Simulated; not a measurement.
# VTe8Mo3: a trial structure relaxed

Aim: relax a trial structure of VTe8Mo3 and see where it ends.

Method: DFT PBE, scalar-relativistic, plane waves, PAW.

## Step 1: The system as given

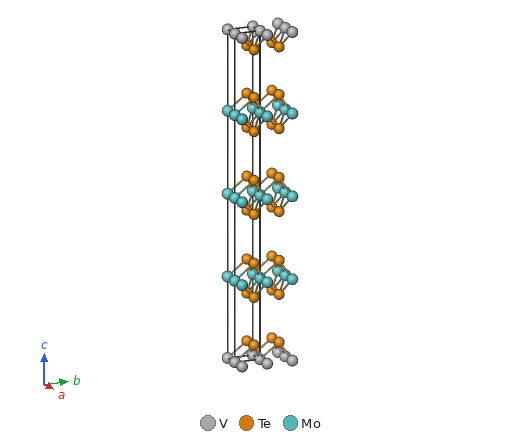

Start, viewed slightly off an axis; vanadium grey, tellurium orange, molybdenum teal. 2×2×1 cells are drawn. Atoms on the faces are drawn again on the opposite ones.

Structure file:

```cif
data_structure
_symmetry_space_group_name_H-M 'P-6m2'
_symmetry_Int_Tables_number 187
_cell_length_a 3.5660
_cell_length_b 3.5660
_cell_length_c 34.7842
_cell_angle_alpha 90.000
_cell_angle_beta 90.000
_cell_angle_gamma 120.000
_cell_volume 383.06
loop_
_atom_site_label
_atom_site_type_symbol
_atom_site_symmetry_multiplicity
_atom_site_Wyckoff_symbol
_atom_site_fract_x
_atom_site_fract_y
_atom_site_fract_z
_atom_site_occupancy
V1 V 1 a 0.00000 0.00000 0.00000 1
Te1 Te 2 h 0.33333 0.66667 0.19587 1
Te2 Te 2 h 0.33333 0.66667 0.44813 1
Te3 Te 2 h 0.33333 0.66667 0.70040 1
Te4 Te 2 h 0.33333 0.66667 0.94933 1
Mo1 Mo 2 g 0.00000 0.00000 0.24773 1
Mo2 Mo 1 b 0.00000 0.00000 0.50000 1
```

The start is the relaxed end of an invented cell (made as: elements ordered on the sites of the Te2Mo type, V/Mo on Mo (P-6m2, No. 187)), taken up again for a closer look.

## Step 2: Probe: one point on a coarse mesh

input.yaml reads:

```yaml
crystal:
  lattice:
    - [3.5659804, 0.0, 0.0]
    - [-1.7829902, 3.0882297, 0.0]
    - [0.0, 0.0, 34.7841793]
  atoms:
    - { symbol: V, position: [0.0, 0.0, 0.0], spin: 1.08 }
    - { symbol: Te, position: [0.3333333, 0.6666667, 0.195867] }
    - { symbol: Te, position: [0.3333333, 0.6666667, 0.448132] }
    - { symbol: Te, position: [0.3333333, 0.6666667, 0.700397] }
    - { symbol: Te, position: [0.3333333, 0.6666667, 0.949329] }
    - { symbol: Te, position: [0.3333333, 0.6666667, 0.050671] }
    - { symbol: Te, position: [0.3333333, 0.6666667, 0.299603] }
    - { symbol: Te, position: [0.3333333, 0.6666667, 0.551868] }
    - { symbol: Te, position: [0.3333333, 0.6666667, 0.804133] }
    - { symbol: Mo, position: [0.0, 0.0, 0.247734] }
    - { symbol: Mo, position: [0.0, 0.0, 0.5] }
    - { symbol: Mo, position: [0.0, 0.0, 0.752266] }
basis:
  ecutwfc: 420
kpoints:
  mp_grid: { grid: [6, 6, 1] }
hamiltonian:
  xc: pbe
scf:
  occupations: { method: gaussian, width: 0.1 }
  lower_state_search: "off"
output:
  forces: true
  stress: true
  eigenvalues: true
  populations: true
magnetization:
  spin_polarized: true
```

On the command line:

```
dft run input.yaml --threads 4 --pin off --max-ram 8192MiB --backend cpu --events-out ev --progress --plain --runs-dir out
```

The program printed, shortened:

```text
[...]
SCF converged after 36 iterations
Magnetization: 0.9830 μB (91.9915 up, 91.0085 down)
Absolute magnetization: 1.3916 μB (∫|ρ↑−ρ↓|, with the PAW one-centre terms)
Spin contamination: 0.0522 ħ² per cell (⟨S²⟩ above its minimum at these occupations)
[...]
Free energy (F): -73623.419350 eV
[...]
E sigma→0 (E₀):  -73623.417188 eV
Entropy (-TS):   -0.004326 eV (-0.360 meV/atom)
Fermi energy:    8.416938 eV
[...]
--- Forces (eV/Å), atoms counted from 1 ---
  atom   1  V      0.00000000     0.00000000     0.00000000
  atom   2  Te     0.00000000    -0.00000000    -0.00942502
  atom   3  Te    -0.00000000    -0.00000000    -0.00381242
[...]
--- Stress (GPa, compression-positive) ---
        0.040451       0.000000       0.000000
       -0.000000       0.040451       0.000000
        0.000000       0.000000      -0.010743
  P = ⅓ Tr σ = 0.0234 GPa (0.234 kbar)
--- Band table (eV; the first three rows and the last of 14) ---
[...]
--- Löwdin populations: 12 sites ---
  site symbol       q [e]    m [muB]
     0      V     12.5267     1.2220
     1     Te     15.8853     0.0002
     2     Te     15.8888     0.0000
     3     Te     15.8902     0.0000
     4     Te     16.1217    -0.1359
     5     Te     16.1217    -0.1359
     6     Te     15.8902     0.0000
     7     Te     15.8888     0.0000
     8     Te     15.8853     0.0002
     9     Mo     14.0281     0.0001
    10     Mo     14.0282     0.0000
    11     Mo     14.0281     0.0001
  spilling = 0.004463 (of n_electrons = 183.000000)
```

Run time: 57 s. Hardware: 4 threads of Arm Neoverse V1, shared host; peak memory 1.4 GiB.

By site:

```tsv
atom	moment in the atom's sphere (μB)	Löwdin electrons
V1	0.99	12.53
Te2	0.00	15.89
Te3	0.00	15.89
Te4	0.00	15.89
Te5	-0.06	16.12
Te6	-0.06	16.12
Te7	0.00	15.89
Te8	0.00	15.89
Te9	0.00	15.89
Mo10	0.00	14.03
Mo11	0.00	14.03
Mo12	0.00	14.03
```

The Löwdin counts miss 0.82 of the 183 electrons, which the atomic orbitals do not span, so they are no charges.

From the probe: pressure 0.0 GPa, largest force 0.02 eV/Å, gap on this mesh 0.17 eV. The coarse relaxation is skipped.

[end of part 1 of 4]
